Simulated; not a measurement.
## InCl (charge −1): single-point calculation

The run: single-point calculation of InCl, charge −1, multiplicity 2. Method and program: RPA (PBE)/def2-TZVPP, UKS, core potentials def2-TZVPP.

The geometry was optimised with r2SCAN/def2-SVP.

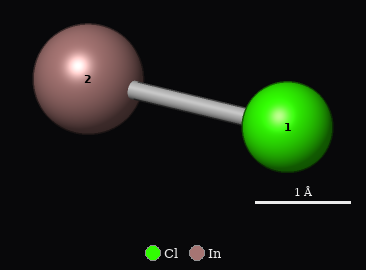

**Figure 1.** The structure (ball-and-stick view, seen at an oblique angle; atoms are numbered from 1 in the order of the input). Sticks mark near contacts.

**The input**
```yaml
crystal:
  periodic: [false, false, false]
  atoms:
    - {symbol: Cl, position_ang: [0.000000, 0.000000, -0.097632]}
    - {symbol: In, position_ang: [-0.000000, -0.000000, 2.483292]}
basis:
  gaussian: {orbitals: def2-TZVPP}
total_charge: -1
magnetization: {spin_polarized: true, initial_magnetization: 1}
hamiltonian: {xc: {name: PBE}}
correlation: {method: rpa, frozen_orbitals: {Cl: 5, In: 4}}
```

Command:
```bash
dft run run.yaml --threads 1 --pin off --max-ram 3480MiB --events-out events.jsonl --progress --plain --runs-dir runs
```

**The program's output**
```
Functional definition: PBE
  name "PBE"
  parameter kappa = 0.804
  parameter beta = 0.06672455060314922
  exchange = pbe_x(kappa = kappa, mu = beta*pi^2/3)
  correlation = pbe_c(beta = beta)
735 factors; integrals over basis functions are off by at most 1.3e-3 eV
mean field evaluation 1: about -17685.9176 eV, gradient 3.7e1 eV
mean field evaluation 2: about -17685.9132 eV, gradient 3.7e1 eV
mean field evaluation 4: about -17693.7116 eV, gradient 9.8e0 eV
mean field evaluation 8: about -17694.3930 eV, gradient 4.1e-1 eV
mean field evaluation 16: about -17694.3940 eV, gradient 1.7e-5 eV
mean field evaluation 32: about -17694.3409 eV, gradient 2.4e0 eV
mean field -17694.39399664 eV, -650.2569856856 hartree, gradient 4.8e-7 eV, S^2 0.751949; 3 other end points of the search recorded, 0 dependent functions left out
9 core orbitals not correlated: weight in the atoms' cores, before any rotation towards them, 1.000 or more for the frozen orbitals, at most 0.000 for the correlated occupied ones
reference -17654.23795484 eV, -648.7812783680 hartree; 11, 10 occupied and 72, 73 virtual orbitals, 735 factors
Total energy: -17672.95102508 eV, -649.4689710151 hartree
```

**Summary**

| quantity | value |
| --- | --- |
| outcome | converged |
| total energy | −649.468971 hartree |
| SCF energy | −650.256987 hartree |
| correlation energy | −0.687693 hartree |
| basis functions | 92 |
| ⟨S²⟩ | 0.752 |
| SCF solution under orbital rotations | stable |
| hardware | 1 thread of Arm Neoverse V1, 112 GiB of memory available, shared host |
| wall time | 7.5 s |
| peak memory | 0.17 GiB |
